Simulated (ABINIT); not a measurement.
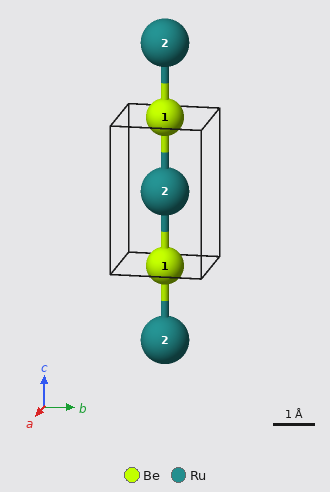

Figure 1. The input geometry (ball-and-stick view of the cell of the calculation, seen slightly off an axis; bonded neighbours outside the cell are drawn too; atoms are numbered from 1 in the order of the input). An atom can appear more than once, as a periodic image.

Run report: BeRu, positron calculation (part 1 of 2)

- system: BeRu (P4/mmm, 2 atoms in the cell)
- method: Kohn-Sham DFT of a periodic cell, PBEsol, JTH PAW PBE v2.0, no spin polarisation (ABINIT 10.8.3)

The structure was built on a prototype by a generator; it need not be a known phase.

### Log
```
.Version 10.8.3 of ABINIT
 DATASET    1 : space group P4/m m m (#123); Bravais tP (primitive tetrag.)
================================================================================
 Values of the parameters that define the memory need for DATASET  1.
     intxc =       0    ionmov =       0      iscf =      17    lmnmax =      18
     lnmax =       6     mgfft =      27  mpssoang =       3    mqgrid =    3001
     natom =       2  nloc_mem =       2    nspden =       1   nspinor =       1
    nsppol =       1      nsym =      16    n1xccc =       1    ntypat =       2
    occopt =       7   xclevel =       2
       mpw =         428          nfft =        6912          nkpt =          45
 PAW method is used; the additional fine FFT grid is defined by:
   mgfftf=        40    nfftf =     23040
================================================================================
================================================================================

 DATASET    2 : space group P4/m m m (#123); Bravais tP (primitive tetrag.)
================================================================================
 Values of the parameters that define the memory need for DATASET  2.
     intxc =       0    ionmov =       0      iscf =      17    lmnmax =      18
     lnmax =       6     mgfft =      27  mpssoang =       3    mqgrid =    3001
     natom =       2  nloc_mem =       2    nspden =       1   nspinor =       1
    nsppol =       1      nsym =      16    n1xccc =       1    ntypat =       2
    occopt =       2   xclevel =       2
       mpw =         205          nfft =        6912          nkpt =           1
 PAW method is used; the additional fine FFT grid is defined by:
   mgfftf=        40    nfftf =     23040
================================================================================
================================================================================

--------------------------------------------------------------------------------
------------- Echo of variables that govern the present computation ------------
--------------------------------------------------------------------------------
 -outvars: echo values of preprocessed input variables --------
            acell      4.3243463709E+00  4.3243463709E+00  7.1486763878E+00 Bohr
              amu      9.01218200E+00  1.01070000E+02
             ecut      1.60000000E+01 Hartree
           getden1          0
           getden2          1
              ixc     -116133
      ixcpositron1          1
      ixcpositron2         11
           jdtset        1    2
           kptopt1          1
           kptopt2          0
         kptrlatt        8    0    0      0    8    0      0    0    5
          kptrlen1     3.45947710E+01
          kptrlen2     3.00000000E+01
            natom           2
            nband1         14
            nband2          1
           ndtset           2
            ngfft          16      16      27
          ngfftdg          24      24      40
             nkpt1         45
             nkpt2          1
            nline1          4
            nline2         10
           nnsclo1          0
           nnsclo2          2
            nstep          80
             nsym          16
           ntypat           2
           occopt1          7
           occopt2          2
        optforces1          2
        optforces2          0
        optstress1          1
        optstress2          0
        pawecutdg      3.20000000E+01 Hartree
          pawovlp      3.0000000000E+01
         positron1          0
         positron2          1
           prtden1          1
           prtden2          0
        prtebands           0
           prteig           0
            prtwf           0
           shiftk1     0.00000000E+00  0.00000000E+00  0.00000000E+00
           shiftk2     5.00000000E-01  5.00000000E-01  5.00000000E-01
          spgroup         123
           toldfe1     0.00000000E+00 Hartree
           toldfe2     1.00000000E-07 Hartree
           tolvrs1     1.00000000E-10
           tolvrs2     0.00000000E+00
           tsmear1     3.67493222E-03 Hartree
           tsmear2     1.00000000E-02 Hartree
            typat      1  2
           useylm           1
           xangst      1.1441727750E+00  1.1441727750E+00  0.0000000000E+00
                       1.1441727750E+00  1.1441727750E+00  1.8914583150E+00
            xcart      2.1621731855E+00  2.1621731855E+00  0.0000000000E+00
                       2.1621731855E+00  2.1621731855E+00  3.5743381939E+00
             xred      5.0000000000E-01  5.0000000000E-01  0.0000000000E+00
                       5.0000000000E-01  5.0000000000E-01  5.0000000000E-01
            znucl        4.00000   44.00000

================================================================================

 chkinp: Checking input parameters for consistency, jdtset=   1.

 chkinp: Checking input parameters for consistency, jdtset=   2.

================================================================================
== DATASET  1 ==================================================================

--- !DatasetInfo
iteration_state: {dtset: 1, }
dimensions: {natom: 2, nkpt: 45, mband: 14, nsppol: 1, nspinor: 1, nspden: 1, mpw: 428, }
cutoff_energies: {ecut:  16.0, pawecutdg:  32.0, }
electrons: {nelect:   2.00000000E+01, charge:   0.00000000E+00, occopt:   7.00000000E+00, tsmear:   3.67493222E-03, }
meta: {optdriver: 0, ionmov: 0, optcell: 0, iscf: 17, paral_kgb: 0, }
...

 Real(R)+Recip(G) space primitive vectors, cartesian coordinates (Bohr,Bohr^-1):
 R(1)=  4.3243464  0.0000000  0.0000000  G(1)=  0.2312488  0.0000000  0.0000000
 R(2)=  0.0000000  4.3243464  0.0000000  G(2)=  0.0000000  0.2312488  0.0000000
 R(3)=  0.0000000  0.0000000  7.1486764  G(3)=  0.0000000  0.0000000  0.1398860
 Unit cell volume ucvol=  1.3368004E+02 bohr^3
 Angles (23,13,12)=  9.00000000E+01  9.00000000E+01  9.00000000E+01 degrees

 Coarse grid specifications (used for wave-functions):

 getcut: wavevector=  0.0000  0.0000  0.0000  ngfft=  16  16  27
         ecut(hartree)=     16.000   => boxcut(ratio)=   2.01987

 Fine grid specifications (used for densities):

 getcut: wavevector=  0.0000  0.0000  0.0000  ngfft=  24  24  40
         ecut(hartree)=     32.000   => boxcut(ratio)=   2.17947

--- Pseudopotential description ------------------------------------------------
- pspini: atom type   1  psp file is ./Be.GGA_PBE-JTH.xml
 Pseudopotential format is: paw10
 basis_size (lnmax)=  4 (lmn_size=  8), orbitals=   0   0   1   1
 Spheres core radius: rc_sph= 1.60727588
 Shapefunction is SIN type: shapef(r)=[sin(pi*r/rshp)/(pi*r/rshp)]**2
 Radius for shape functions =  1.40108027
 Compensation charge density is not taken into account in XC energy/potential

- pspini: atom type   2  psp file is ./Ru.GGA_PBE-JTH.xml
 Pseudopotential format is: paw10
 basis_size (lnmax)=  6 (lmn_size= 18), orbitals=   0   0   1   1   2   2
 Spheres core radius: rc_sph= 2.21046734
 Shapefunction is SIN type: shapef(r)=[sin(pi*r/rshp)/(pi*r/rshp)]**2
 Radius for shape functions =  2.00219127
 Compensation charge density is not taken into account in XC energy/potential

   7.23355472E+02                                ecore*ucvol(ha*bohr**3)
--------------------------------------------------------------------------------

================================================================================

--- !BeginCycle
iteration_state: {dtset: 1, }
solver: {iscf: 17, nstep: 80, nline: 4, wfoptalg: 10, }
tolerances: {tolvrs: 1.00E-10, }
...

     iter   Etot(hartree)      deltaE(h)  residm     nres2
 ETOT  1  -109.34831273788    -1.093E+02 1.236E+01 5.526E+00
 ETOT  2  -110.25332953461    -9.050E-01 1.125E-01 1.898E+00
 ETOT  3  -110.23769475884     1.563E-02 7.936E-02 4.504E-01
 ETOT  4  -110.23726837091     4.264E-04 2.174E-02 2.329E-01
 ETOT  5  -110.23640773131     8.606E-04 3.516E-03 1.561E-02
 ETOT  6  -110.23631756863     9.016E-05 4.225E-03 6.056E-04
 ETOT  7  -110.23631759658    -2.795E-08 2.427E-03 1.084E-04
 ETOT  8  -110.23631718593     4.107E-07 1.275E-03 4.792E-06
 ETOT  9  -110.23631718683    -9.008E-10 1.055E-03 1.116E-06
 ETOT 10  -110.23631718161     5.219E-09 4.983E-04 3.264E-07
 ETOT 11  -110.23631717942     2.192E-09 3.901E-04 1.479E-08
 ETOT 12  -110.23631717934     7.653E-11 3.234E-04 2.268E-10
 ETOT 13  -110.23631717932     2.655E-11 5.162E-04 1.338E-11

 At SCF step   13       nres2   =  1.34E-11 < tolvrs=  1.00E-10 =>converged.

 Cartesian components of stress tensor (hartree/bohr^3)
  sigma(1 1)= -2.18975439E-03  sigma(3 2)=  0.00000000E+00
  sigma(2 2)= -2.18975439E-03  sigma(3 1)=  0.00000000E+00
  sigma(3 3)= -4.26154022E-03  sigma(2 1)=  0.00000000E+00

--- !ResultsGS
iteration_state: {dtset: 1, }
comment   : Summary of ground state results
lattice_vectors:
- [  4.3243464,   0.0000000,   0.0000000, ]
- [  0.0000000,   4.3243464,   0.0000000, ]
- [  0.0000000,   0.0000000,   7.1486764, ]
lattice_lengths: [   4.32435,    4.32435,    7.14868, ]
lattice_angles: [ 90.000,  90.000,  90.000, ] # degrees, (23, 13, 12)
lattice_volume:   1.3368004E+02
convergence: {deltae:  2.655E-11, res2:  1.338E-11, residm:  5.162E-04, diffor: null, }
etotal    :  -1.10236317E+02
entropy   :   0.00000000E+00
fermie    :   4.77105103E-01
cartesian_stress_tensor: # hartree/bohr^3
- [ -2.18975439E-03,   0.00000000E+00,   0.00000000E+00, ]
- [  0.00000000E+00,  -2.18975439E-03,   0.00000000E+00, ]
- [  0.00000000E+00,   0.00000000E+00,  -4.26154022E-03, ]
pressure_GPa:   8.4743E+01
xred      :
- [  5.0000E-01,   5.0000E-01,   0.0000E+00, Be]
- [  5.0000E-01,   5.0000E-01,   5.0000E-01, Ru]
cartesian_forces: # hartree/bohr
- [ -0.00000000E+00,  -0.00000000E+00,  -0.00000000E+00, ]
- [ -0.00000000E+00,  -0.00000000E+00,  -0.00000000E+00, ]
force_length_stats: {min:   0.00000000E+00, max:   0.00000000E+00, mean:   0.00000000E+00, }
...

 Integrated electronic density in atomic spheres:
 ------------------------------------------------
 Atom  Sphere_radius  Integrated_density
    1        1.60728          2.75561035
    2        2.21047         14.32625114

================================================================================

 ----iterations are completed or convergence reached----

 Mean square residual over all n,k,spin=   10.442E-07; max=  51.622E-05
 reduced coordinates (array xred) for    2 atoms
       0.500000000000      0.500000000000      0.000000000000
       0.500000000000      0.500000000000      0.500000000000
 rms dE/dt=  0.0000E+00; max dE/dt=  0.0000E+00; dE/dt below (all hartree)
    1       0.000000000000      0.000000000000      0.000000000000
    2       0.000000000000      0.000000000000      0.000000000000

 cartesian coordinates (angstrom) at end:
    1      1.14417277500000     1.14417277500000     0.00000000000000
    2      1.14417277500000     1.14417277500000     1.89145831500000

 cartesian forces (hartree/bohr) at end:
    1     -0.00000000000000    -0.00000000000000    -0.00000000000000
    2     -0.00000000000000    -0.00000000000000    -0.00000000000000
 frms,max,avg= 0.0000000E+00 0.0000000E+00   0.000E+00  0.000E+00  0.000E+00 h/b
```

Timing: the ABINIT run behind this (2 atoms in its input) took 9.7 s on one thread of Arm Neoverse V1. The command was `abinit run.abi > log 2>&1`. The host was shared with other jobs, which can slow a run.
